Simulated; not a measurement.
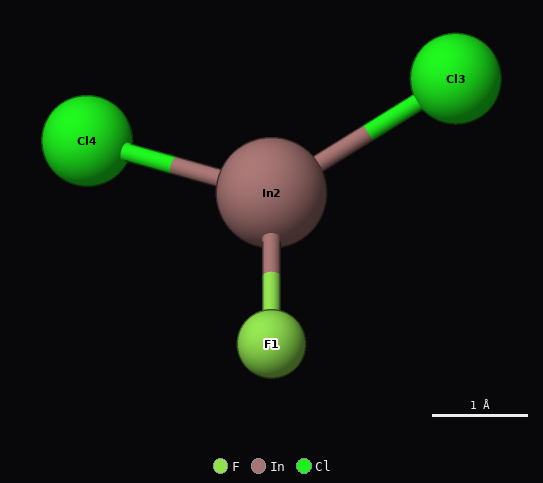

*The starting structure (ball-and-stick view, seen at a tilt; atoms are numbered from 1 in the order of the input). Sticks mark near contacts.*

Bond lengths as drawn: Cl–In 2.29 Å and F–In 1.93 Å.

## Geometry relaxation, with input and output: InCl2F

InCl2F, computed with r2SCAN/def2-SVP, RKS, core potentials def2-SVP.

The geometry comes from this level: PBE0-D4/def2-TZVP. Figures and captions count atoms from 1; the log counts them from 0 in places.

Log:
```
The last accepted step is kept in runs//last_step.txt (removed where the run ends without a failure and the disk answers)
Functional definition: r2SCAN
  name "r2SCAN"
  parameter k0 = 0.174
  parameter k1 = 0.065
  parameter a1 = 4.9479
  exchange = r2scan_x(k0 = k0, k1 = k1, a1 = a1)
  correlation = r2scan_c
854 factors; their error is unknown
mean field evaluation 1: about -32925.0340 eV, gradient 4.3e1 eV
mean field evaluation 2: about -32882.1636 eV, gradient 1.6e2 eV
mean field evaluation 4: about -32928.1941 eV, gradient 1.1e1 eV
mean field evaluation 8: about -32928.4549 eV, gradient 8.9e-2 eV
mean field -32928.45495608 eV, -1210.0983999277 hartree, gradient 3.3e-5 eV, S^2 0.000000; 0 other end points of the search recorded, 0 dependent functions left out
the calculation of the forces begins
reference -32928.45497107 eV, -1210.0984004784 hartree; 32, 32 occupied and 44, 44 virtual orbitals, 854 factors
relax step   1: F+E_penalty+E_count = -32928.45495608 eV  Δ(F+E_penalty+E_count) = +0.000e0 eV  max|allowed force component| = 4.732e-1 eV/Å  Δτ_max = 0.0000 Å  (26 SCF iters, accepted)
these checks for a lower state are left out or cut short: starts, cluster_reference, orbital_swaps, neighbouring_geometries, increment
854 factors; their error is unknown
mean field evaluation 16: about -32928.5051 eV, gradient 4.1e0 eV
mean field -32928.47721781 eV, -1210.0992180310 hartree, gradient 1.3e-5 eV, S^2 0.000000; 0 other end points of the search recorded, 0 dependent functions left out
the calculation of the forces begins
reference -32928.47723271 eV, -1210.0992185787 hartree; 32, 32 occupied and 44, 44 virtual orbitals, 854 factors
relax step   2: F+E_penalty+E_count = -32928.47721781 eV  Δ(F+E_penalty+E_count) = -2.226e-2 eV  max|allowed force component| = 7.027e-2 eV/Å  Δτ_max = 0.0348 Å  (29 SCF iters, accepted)
these checks for a lower state are left out or cut short: starts, cluster_reference, orbital_swaps, neighbouring_geometries, increment
854 factors; their error is unknown
mean field -32928.47790492 eV, -1210.0992432817 hartree, gradient 1.0e-5 eV, S^2 0.000000; 0 other end points of the search recorded, 0 dependent functions left out
the calculation of the forces begins
reference -32928.47791983 eV, -1210.0992438297 hartree; 32, 32 occupied and 44, 44 virtual orbitals, 854 factors
relax step   3: F+E_penalty+E_count = -32928.47790492 eV  Δ(F+E_penalty+E_count) = -6.871e-4 eV  max|allowed force component| = 7.282e-3 eV/Å  Δτ_max = 0.0110 Å  (29 SCF iters, accepted)
854 factors; their error is unknown
mean field evaluation 32: about -32924.9774 eV, gradient 4.3e1 eV
```

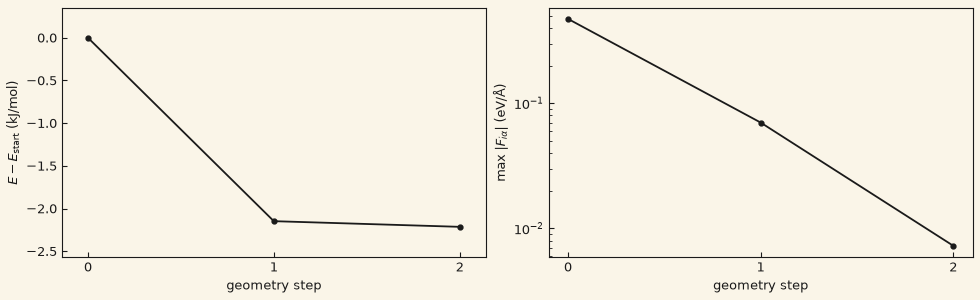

*Progress of the relaxation, step by step (the first geometry is step 0 here and step 1 in the log).*

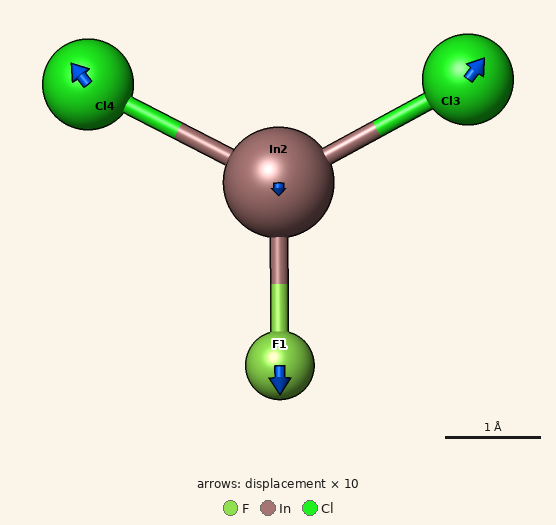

*The starting structure with the displacements as blue arrows, magnified 10 times (ball-and-stick view, seen at a tilt). The two geometries are laid on each other by the best rigid fit.*

The energy falls by 2.21 kJ/mol in 2 geometry steps. The largest force component goes from 0.47 to 0.0073 eV/Å. The atom that moves furthest after the best rigid fit is F1 (0.032 Å). By element the largest moves are F 0.032 Å, Cl 0.030 Å, In 0.015 Å. Among the contacts that change: In2–Cl3 2.285 → 2.319 Å, F1–In2 1.926 → 1.944 Å. (Atoms are counted from 1 in the order of the input.)

```
mean field -32928.47790492 eV, -1210.0992432817 hartree, gradient 1.0e-5 eV, S^2 0.000000; 1 other end points of the search recorded, 0 dependent functions left out
the calculation of the forces begins
reference -32928.47791983 eV, -1210.0992438297 hartree; 32, 32 occupied and 44, 44 virtual orbitals, 854 factors
Total energy: -32928.47791983 eV, -1210.0992438297 hartree
Atom 0 at     0.234435     1.008516     1.706374 Å, force    -0.000296    -0.001379    -0.002289 eV/Å
Atom 1 at     0.020738     0.016782     0.048202 Å, force     0.000941     0.004382     0.007282 eV/Å
Atom 2 at     1.209487    -1.958134    -0.209693 Å, force    -0.003010     0.001404    -0.003887 eV/Å
Atom 3 at    -1.409160     0.872535    -1.565183 Å, force     0.002365    -0.004406    -0.001105 eV/Å
Dipole moment:    -0.017307    -0.080319    -0.134276 e Å
```

Trajectory as extended XYZ (Å, eV, eV/Å), 3 frames, from step=1 to step=3:
```
4
Properties=species:S:1:pos:R:3:forces:R:3 step=1 energy=-32928.45496
F     0.2309    0.9921    1.6789    0.0510   0.2366   0.3957
In    0.0191    0.0092    0.0356    0.0084   0.0419   0.0687
Cl    1.2002   -1.9333   -0.1958    0.2791  -0.4732  -0.0725
Cl   -1.3947    0.8717   -1.5390   -0.3386   0.1947  -0.3919
4
Properties=species:S:1:pos:R:3:forces:R:3 step=2 energy=-32928.47722
F     0.2340    1.0064    1.7027    0.0011   0.0050   0.0085
In    0.0203    0.0148    0.0450   -0.0070  -0.0328  -0.0549
Cl    1.2165   -1.9632   -0.2029   -0.0492   0.0703  -0.0037
Cl   -1.4153    0.8817   -1.5651    0.0551  -0.0425   0.0502
4
Properties=species:S:1:pos:R:3:forces:R:3 step=3 energy=-32928.47790
F     0.2344    1.0085    1.7064   -0.0003  -0.0014  -0.0023
In    0.0207    0.0168    0.0482    0.0009   0.0044   0.0073
Cl    1.2095   -1.9581   -0.2097   -0.0030   0.0014  -0.0039
Cl   -1.4092    0.8725   -1.5652    0.0024  -0.0044  -0.0011
```

This output came from the following input.

Input:
```yaml
crystal:
  periodic: [false, false, false]
  atoms:
    - symbol: F
      position_ang: [0.230900, 0.992100, 1.678900]
    - symbol: In
      position_ang: [0.019100, 0.009200, 0.035600]
    - symbol: Cl
      position_ang: [1.200200, -1.933300, -0.195800]
    - symbol: Cl
      position_ang: [-1.394700, 0.871700, -1.539000]
basis:
  gaussian:
    orbitals: def2-SVP
magnetization:
  spin_polarized: false
hamiltonian:
  xc: {name: r2SCAN}
relax: {}
```

Launch command:
```bash
dft run run.yaml --threads 1 --pin off --max-ram 3480MiB --events-out events.jsonl --progress --plain --runs-dir runs
```

Summary:

- outcome: converged
- total energy: −1210.099244 hartree
- basis functions: 76
- largest force: 0.009 eV/Å
- SCF solution under orbital rotations: stable
- dipole moment: 0.76 D
- hardware: 1 thread of Arm Neoverse V2, 24 GiB of memory available, shared host
- wall time: 17 s
- peak memory: 0.14 GiB
